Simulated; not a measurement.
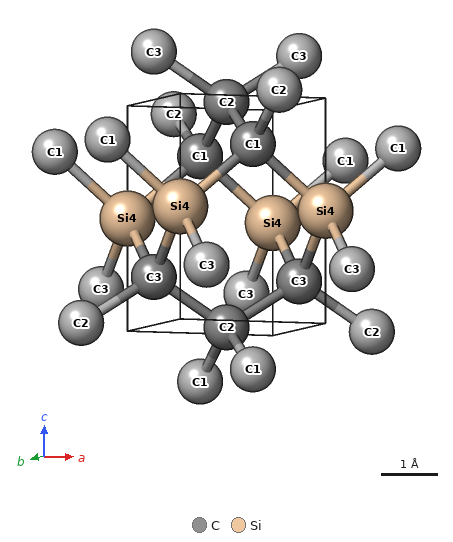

Fig. 1: The input geometry (ball-and-stick view of the cell of the calculation, seen at an oblique angle; neighbours outside the cell are drawn fainter; atoms are numbered from 1 in the order of the input). Near neighbours in the crystal (not all of them lie inside the picture): C has 2 C at 1.65 Å and 2 Si at 1.82 Å; C has 4 C at 1.65 Å; Si has 4 C at 1.82 Å.

# Run report: SiC3, single-point calculation

The run: single-point calculation of SiC3 (4 atoms in the cell). Method and program: DFT, HSE06, plane waves, PAW, no spin polarisation (unnamed code).

The structure was built on a prototype by a generator. The geometry comes from this level: r2SCAN. Figures and captions count atoms from 1; the log counts them from 0 in places.

**Input**
```yaml
crystal:
  lattice:
    - [2.7964006874, 0.0, 0.0]
    - [0.0, 2.7964006874, 0.0]
    - [0.0, 0.0, 4.0900436006]
  atoms:
    - { symbol: C, position: [0.5, 0.0, 0.7862689761] }
    - { symbol: C, position: [0.5, 0.5, 0.0] }
    - { symbol: C, position: [0.0, 0.5, 0.2137310239] }
    - { symbol: Si, position: [0.0, 0.0, 0.5] }
kpoints:
  mp_grid: { grid: [6, 6, 4] }
  band_path:
    path:
      - [0.0, 0.0, 0.0]
      - [0.0, 0.5, 0.0]
      - [0.5, 0.5, 0.0]
      - [0.0, 0.0, 0.5]
      - [0.0, 0.5, 0.5]
      - [0.5, 0.5, 0.5]
      - [-0.003906, 0.0, 0.0]
      - [0.424479, 0.424479, 0.0]
    npoints: 1
hamiltonian:
  xc: hse06
scf:
  occupations: { method: fixed }
  n_extra_bands: 5
output:
  forces: true
  stress: true
  eigenvalues: true
```

Run as:
```bash
dft run input.yaml --threads 4 --pin off --max-ram 5529MiB --backend cpu --events-out ev --progress --plain --runs-dir out
```

**What the program printed**
```
Warning: output.stress: scf.convergence.dr2_threshold = 1e-7 eV (the SCF's general default) is looser than the 4e-10 eV advised for a printed stress (1e-10 eV for each atom of the cell: 4). What an SCF threshold leaves in a stress goes as its square root, and in the free energy as the threshold itself, and one threshold admits the most on a small cell: of the crystals measured, under no hybrid functional and no lock of the moments, on runs that ended without the residual-converged pass, on stresses that held no estimate of that error, the worst erred by over 100 MPa in a component at 1e-7 eV an atom and by under 5 at 1e-10. Set scf.convergence.dr2_threshold to 4e-10 eV or tighter. The threshold is an SCF's pass mark: one that does not reach it within its budget of iterations ends unconverged, or closes short of it on a stop that the run arms, and scf.convergence.dr2_threshold's page says what that costs each kind of run
Warning: output.stress: scf.exx.energy_threshold = 1e-6 eV is looser than the 4e-8 eV advised for a stress under a hybrid functional (1e-8 eV for each atom of the cell: 4). Every SCF of the exchange loop can meet its threshold on dr2 while the loop round them stops early: no threshold on dr2 bounds what that leaves in the stress. Set scf.exx.energy_threshold to 4e-8 eV or tighter. The threshold is the loop's pass mark: a loop that does not reach it within its budget of cycles ends unconverged, and scf.exx.energy_threshold's page has the law
scf.n_extra_bands = 5 over 8 filled bands (N_el = 16.0): the run solves 13 bands
Engine: dft, aarch64-unknown-linux-gnu
Pseudopotentials: kind: paw
Pseudopotential: C, paw, valence charge 4, recommended cutoff 420 eV (normal), C.paw
Pseudopotential: Si, paw, valence charge 4, recommended cutoff 420 eV (normal), Si.paw
Functional definition: HSE06
  parameter a = 0.25
  parameter omega = 0.11/bohr
  exchange = pbe_x - a*pbe_x_sr(omega) + a*exact_x_sr(omega)
  correlation = pbe_c
davidson cushion auto → on  (no smearing: the cushion is to keep the highest requested band from converging to the state above it; pin scf.eigensolver.cushion to override)
Crystal: 4 atoms, lattice volume = 31.984 Å³
Basis set: ecut = 420 eV, 649 PW (Γ), exchange–correlation on 40×40×60 points (8 copies of the dense FFT grid, shifted against one another)
Bands: 13, of which v1, the nominal top of the filled ones, is band 8 counted from 1 (7 counted from 0)
Symmetry: 8 space group operations
Space group: P-4m2 (ITA 115), of the structure as read, at distance tolerance 3.2e-5 Å
k-points: 30 of 144 (time reversal used)
Non-local potential: C, projectors of the file, l = 0: 2, l = 1: 2, l = 2: 1
Non-local potential: Si, projectors of the file, l = 0: 2, l = 1: 2, l = 2: 2
PAW form: soft (Blöchl's): semilocal exchange-correlation on the pseudo side does not see the compensation charge
PAW frozen core: C, regenerated for the run's functional, and the local potential with it (the file was generated under x = pbe(κ = 0.804, μ = 0.2195149727645171), c = pbe(β = 0.06672455060314922))
PAW frozen core: Si, regenerated for the run's functional, and the local potential with it (the file was generated under x = pbe(κ = 0.804, μ = 0.2195149727645171), c = pbe(β = 0.06672455060314922))
PAW one-centre angular grid: C, 110 points (default); XC on 64 Gauss nodes
PAW one-centre angular grid: Si, 110 points (default); XC on 64 Gauss nodes
Initial density: superposition of atomic densities (neutral atoms: chi_scale 0, normalization atom), corrected by the library's trained network
Initial wavefunctions: pseudopotential atomic-orbital guess
Functional: x = pbe(κ = 0.804, μ = 0.2195149727645171), c = pbe(β = 0.06672455060314922), warm-up for x = pbe(κ = 0.804, μ = 0.2195149727645171) + 0.25 (exact − pbe) at short range (hse, ω = 0.20786987370883472 Å⁻¹), c = pbe(β = 0.06672455060314922); HSE06 as pw.x's `hse` composes it (authors' and Libxc's form: `xc: wpbeh`)
SCF iter   1: F=—  HF=-1386.586489 eV  |F-HF|=—  |Δ(HF+E_count)|=         —  Δρ=4.72e-3  dr2=3.61e-3  ethr=1.77e-3  ⟨swp⟩=6.3  Hψ=1971  notcnv=0
preconditioner: auto → none  [insulator: Δε(μ)=1.648 eV  Ē_g=13.899 eV  n_scr=6 (ndim 8)  ℏωp=26.3 eV  f_vac=0.000]
SCF iter   2: F=—  HF=-1386.586174 eV  |F-HF|=—  |Δ(HF+E_count)|=   3.15e-4  Δρ=2.10e-3  dr2=6.26e-4  ethr=2.25e-5  ⟨swp⟩=3.7  Hψ=1040  notcnv=0  defer=3
SCF iter   3: F=-1386.586240 eV  HF=-1386.586303 eV  |F-HF|=6.37e-5  |Δ(HF+E_count)|=   1.29e-4  Δρ=4.25e-4  dr2=8.98e-5  ethr=3.91e-6  ⟨swp⟩=3.1  Hψ=1037  notcnv=0
SCF 1 stopped early in 3 iterations: F = -1386.586240 eV  dr2 = 8.98e-5
  greatest PAW one-centre occupation: 0.653 electrons in one spin orbital (limit 2), on the Si atom at site 3 (counted from 0), in its partial waves of l = 0
Initial density: handed on by an earlier stage of this run
Initial wavefunctions: those handed on with the density
Functional: x = pbe(κ = 0.804, μ = 0.2195149727645171) + 0.25 (exact − pbe) at short range (hse, ω = 0.20786987370883472 Å⁻¹), c = pbe(β = 0.06672455060314922); HSE06 as pw.x's `hse` composes it (authors' and Libxc's form: `xc: wpbeh`)
Exchange kernel: α = 0.2500, screened, ω = 0.2079 Å⁻¹, Wigner–Seitz truncation, v(0) = 1037.9485 eV·Å³, q-mesh 6×6×4, nearest image of the exchange supercell L = 16.36 Å, pair-density grid 15×15×20, without the augmentation charges, whose exchange is taken in its separable form by FFT convolution over the k-point mesh (sized by the pseudopotential files, 20×20×30 at the most), smooth part of the exact exchange by density-matrix convolution
Frozen-core exchange: fock
SCF iter   1: F=—  HF=-1387.214326 eV  |F-HF|=—  |Δ(HF+E_count)|=         —  Δρ=8.24e-3  dr2=1.14e-2  ethr=5.61e-6  ⟨swp⟩=7.0  Hψ=2034  notcnv=0
preconditioner: auto → none  [insulator: Δε(μ)=2.559 eV  Ē_g=15.962 eV  n_scr=6 (ndim 8)  ℏωp=26.3 eV  f_vac=0.000]
SCF iter   2: F=—  HF=-1387.210158 eV  |F-HF|=—  |Δ(HF+E_count)|=   4.17e-3  Δρ=3.45e-3  dr2=1.98e-3  ethr=5.61e-6  ⟨swp⟩=3.5  Hψ=1313  notcnv=0
SCF iter   3: F=—  HF=-1387.214508 eV  |F-HF|=—  |Δ(HF+E_count)|=   4.35e-3  Δρ=1.64e-3  dr2=6.72e-4  ethr=5.61e-6  ⟨swp⟩=3.6  Hψ=1254  notcnv=0
iter 4 solved again at ethr=3.24e-7 eV; its pass at ethr=4.12e-6 eV (dr2=5.18e-5 eV) is discarded
SCF iter   4: F=—  HF=-1387.214304 eV  |F-HF|=—  |Δ(HF+E_count)|=   2.05e-4  Δρ=3.73e-4  dr2=6.45e-5  ethr=3.24e-7  ⟨swp⟩=2.0  Hψ=1934  notcnv=0
SCF iter   5: F=—  HF=-1387.214287 eV  |F-HF|=—  |Δ(HF+E_count)|=   1.65e-5  Δρ=9.06e-5  dr2=8.37e-6  ethr=3.24e-7  ⟨swp⟩=3.0  Hψ=1008  notcnv=0
SCF iter   6: F=—  HF=-1387.214349 eV  |F-HF|=—  |Δ(HF+E_count)|=   6.20e-5  Δρ=1.56e-4  dr2=7.64e-6  ethr=7.83e-9  ⟨swp⟩=4.6  Hψ=1486  notcnv=0
SCF iter   7: F=-1387.214347 eV  HF=-1387.214347 eV  |F-HF|=7.01e-8  |Δ(HF+E_count)|=   2.45e-6  Δρ=1.89e-5  dr2=3.45e-7  ethr=7.83e-9  ⟨swp⟩=3.0  Hψ=1276  notcnv=0
SCF 2 stopped early in 7 iterations: F = -1387.214347 eV  dr2 = 3.45e-7
  Residual-converged pass: ⟨swp⟩=3.0  Hψ=914  notcnv=0  max |occ|·‖R‖ = 6.6e-6 eV (tolerance 6.7e-6 eV)  dr2=3.46e-7  dr2_onsite=1.58e-9  max |Δocc| = 0.0e0
  greatest PAW one-centre occupation: 0.663 electrons in one spin orbital (limit 2), on the Si atom at site 3 (counted from 0), in its partial waves of l = 0
hybrid outer 1: dexx = +5.326e-3 eV, tail = 1.06e-5 eV
Exchange kernel: α = 0.2500, screened, ω = 0.2079 Å⁻¹, Wigner–Seitz truncation, v(0) = 1037.9485 eV·Å³, q-mesh 6×6×4, nearest image of the exchange supercell L = 16.36 Å, pair-density grid 15×15×20, without the augmentation charges, whose exchange is taken in its separable form by FFT convolution over the k-point mesh (sized by the pseudopotential files, 20×20×30 at the most), smooth part of the exact exchange by density-matrix convolution
Frozen-core exchange: fock
SCF iter   1: F=—  HF=-1387.214344 eV  |F-HF|=—  |Δ(HF+E_count)|=         —  Δρ=4.42e-5  dr2=5.15e-7  ethr=3.33e-7  ⟨swp⟩=3.1  Hψ=1063  notcnv=0
preconditioner: auto → none  [insulator: Δε(μ)=2.607 eV  Ē_g=15.970 eV  n_scr=6 (ndim 8)  ℏωp=26.3 eV  f_vac=0.000]
SCF iter   2: F=—  HF=-1387.214344 eV  |F-HF|=—  |Δ(HF+E_count)|=   9.31e-8  Δρ=1.27e-5  dr2=2.25e-8  ethr=2.69e-9  ⟨swp⟩=3.6  Hψ=1233  notcnv=0  defer=2
SCF iter   3: F=—  HF=-1387.214344 eV  |F-HF|=—  |Δ(HF+E_count)|=   7.37e-8  Δρ=3.89e-6  dr2=2.61e-9  ethr=9.06e-11  ⟨swp⟩=4.3  Hψ=1331  notcnv=0  defer=6
SCF iter   4: F=-1387.214344 eV  HF=-1387.214344 eV  |F-HF|=9.09e-13  |Δ(HF+E_count)|=  4.88e-10  Δρ=8.80e-7  dr2=1.62e-10  ethr=1.39e-11  ⟨swp⟩=3.0  Hψ=969  notcnv=0
SCF 3 converged in 4 iterations: F = -1387.214344 eV  dr2 = 1.62e-10
  Residual-converged pass: ⟨swp⟩=3.0  Hψ=905  notcnv=0  max |occ|·‖R‖ = 6.2e-7 eV (tolerance 6.3e-7 eV)  dr2=1.62e-10  dr2_onsite=4.38e-12  max |Δocc| = 0.0e0
```

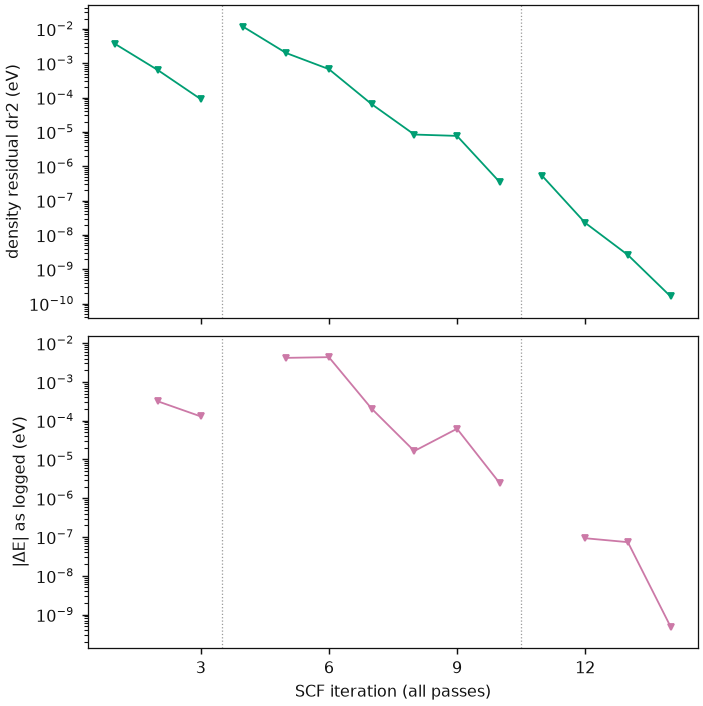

Fig. 2: Convergence of the self-consistent field: density residual dr2 and size of the energy change against the SCF iteration. The run starts with a semilocal functional; after that each stretch between dotted lines is one SCF of the hybrid functional between two exact rebuilds of the exchange operator by the outer loop. Early passes are stopped at a loose threshold. The passes take 3, 7 and 4 iterations.

```
hybrid outer 2: dexx = +1.317e-7 eV, tail = 3.49e-9 eV, Δε = 1.53e-3 eV (about 2.84e-5 eV left of the loop's levels), ΔF = 7.37e-4 eV/Å (tail 1.90e-4)
NSCF: frozen V_eff on 8 k-points
hybrid SCF converged: 2 outer / 11 inner (+3 warm-up), last move |dexx| = 1.32e-7 eV, tail = 3.49e-9 eV
Stability not checked: this state was not tested for a lower state beside it, because the functional holds exact exchange (a hybrid, or Hartree-Fock), whose exchange loop this test does not read (fock_operator; see scf.lower_state_search)
Free energy (F): -1387.214345 eV
Frozen-core exchange: fock
Harris-Foulkes:  -1387.214345 eV  (|F-HF|=9.09e-13)
Internal energy: -1387.214345 eV  (E = F + TS)
E sigma→0 (E₀):  -1387.214345 eV
Fermi energy:    10.998344 eV
--- Per-component energies (eV) ---
  E_band       = 39.691474
  E_kinetic    = 314.810808
  E_local      = -245.693631  (includes V_loc(G=0)·N_el)
  E_nonlocal   = 103.423968
  E_hartree    = 69.066930
  E_xc         = -163.747214
  E_vxc        = -184.095774  (∫ρ·V_xc dr)
  E_exx        = -32.922969  (= α·E_x^exact, valence–valence)
  E_paw        = -815.510259  (= ΣΔE_a)
  E_vpaw       = -21.041722  (= ΣTr[D̂ρ^β])
  E_aug_tail   = 0.000031  (compensation charges beyond the density's cutoff)
  E_ewald      = -616.531237
  E_core_change = -0.110771  (= ΣΔE_core)
  E_smearing   = -0.000000  (= −TS)
  E_closure    = 0.000000  (closes the sum)
  Σ components = -1387.214345   (vs F -1387.214345, Δ=0.00e0)
--- Forces (eV/Å), atoms counted from 1 ---
  atom   1  C     -0.00000000     0.00000000     0.29478558
  atom   2  C      0.00000000    -0.00000000    -0.00000000
  atom   3  C     -0.00000000     0.00000000    -0.29478558
  atom   4  Si     0.00000000    -0.00000000    -0.00000000
  max |Σ_I F_I| component: 1.67e-16 eV/Å
--- Stress (GPa, compression-positive) ---
       -3.200189       0.000000       0.000000
        0.000000      -3.200189       0.000000
        0.000000       0.000000      -3.241337
  P = ⅓ Tr σ = -3.2139 GPa (-32.139 kbar)
--- Band table (eV; the first three rows and the last of 30) ---
  k-point 0: bands = ["-9.5108", "-2.3324", "-0.8427", "5.1242", "5.1242", "10.3452", "10.9983", "10.9983", "13.8882", "14.9571", "17.3217", "17.9016", "17.9016"]
  k-point 1: bands = ["-9.0907", "-4.7373", "2.1184", "5.3582", "5.3582", "9.0272", "10.1735", "10.1735", "14.0295", "15.6636", "16.9575", "19.1511", "19.1511"]
  k-point 2: bands = ["-8.3673", "-6.3444", "5.1005", "5.6496", "5.6496", "6.6488", "9.4103", "9.4103", "14.8401", "15.0231", "18.3067", "20.0556", "20.5766"]
  k-point 29: bands = ["-2.4834", "-1.7748", "-1.7748", "3.0741", "3.1323", "3.7780", "3.7780", "4.0639", "17.6809", "17.6809", "18.3315", "21.4453", "22.2763"]
```

**File bands.tsv**
```
# k_distance	band_0	band_1	band_2	band_3	band_4	band_5	band_6	band_7	band_8	band_9	band_10	band_11	band_12
# fermi_ev = 10.998344
# lock_threshold_ev = 1e-6
# [0, 0, 0] at k_distance = 0.000000
# [0, 0.5, 0] at k_distance = 1.123442
# [0.5, 0.5, 0] at k_distance = 2.246883
# [0, 0, 0.5] at k_distance = 4.011601
# [0, 0.5, 0.5] at k_distance = 5.135043
# [0.5, 0.5, 0.5] at k_distance = 6.258484
# [-0.003906, 0, 0] at k_distance = 8.028803
# [0.424479, 0.424479, 0] at k_distance = 9.383836
# levels_relative_to = fermi_ev
# free_energy_ev = -1387.214345
# largest_residual_norms_ev = 1.241e-4 1.952e-4 1.651e-4 3.083e-4 2.750e-4 4.126e-4 5.283e-4 5.291e-4 4.899e-4 8.545e-4 7.881e-4 4.894e-4 1.077e-3
0.000000	-20.509125	-13.330723	-11.841085	-5.874123	-5.874123	-0.653180	0.000000	0.000000	2.889891	3.958751	6.323347	6.903299	6.903299
1.123442	-17.243711	-15.669642	-9.795202	-7.398406	-7.053704	-6.690070	-4.232034	-0.993977	6.063853	7.064243	7.419700	9.168333	11.780978
2.246883	-13.829833	-13.123620	-13.123620	-9.334024	-6.573081	-5.736625	-5.736625	-4.307571	2.607648	2.607648	2.944519	6.260920	14.611153
4.011601	-19.365596	-17.342733	-5.897842	-5.348789	-5.348789	-4.349527	-1.588076	-1.588076	3.841779	4.024794	7.308313	9.057281	9.578253
5.135043	-16.695791	-14.823499	-12.395808	-11.517246	-4.106850	-2.867421	-2.457214	-0.871304	4.126786	7.021223	7.507770	7.581857	9.517571
6.258484	-13.481745	-12.773114	-12.773114	-7.924220	-7.866006	-7.220340	-7.220340	-6.934414	6.682508	6.682508	7.333196	10.446917	11.277993
8.028803	-20.508857	-13.330588	-11.840894	-5.875538	-5.873940	-0.653370	-0.001397	0.000009	2.891088	3.959809	6.324431	6.903560	6.903719
9.383836	-15.103260	-13.045278	-12.287512	-8.595491	-6.829909	-6.154609	-5.515634	-4.340815	2.331310	3.378032	3.984827	6.784692	13.950439
```

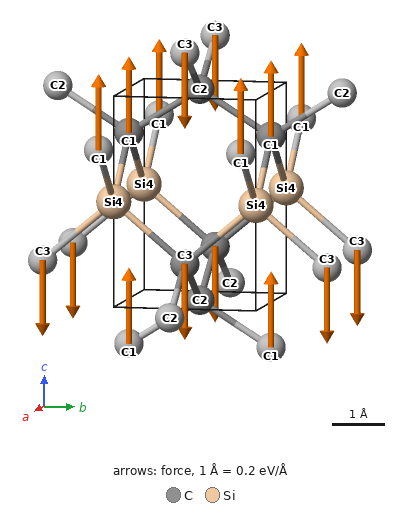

Fig. 3: Forces on the atoms as orange arrows (ball-and-stick view of the cell of the calculation, seen slightly off an axis; neighbours outside the cell are drawn fainter; atoms are numbered from 1 in the order of the input). The largest act on C1, C3 (0.29 eV/Å). The geometry is not a stationary point of this energy.

**Results in brief**

- outcome: converged
- space group (tolerance 0.01 Å): P-4m2 (115)
- electrons treated: 16
- free energy: −1387.2143 eV
- Fermi energy: 10.998 eV
- gap on the k-point mesh: 2.61 eV
- pressure: −3.21 GPa
- largest force (length of the vector): 0.295 eV/Å
- hardware: 4 threads of Arm Neoverse V1, 24 GiB of memory available, shared host
- wall time: 17 s (CPU time 61 s)
- peak memory: 0.77 GiB

The program warns: the exchange loop's threshold is looser than advised for the stress; the SCF threshold is looser than advised for the printed stress.
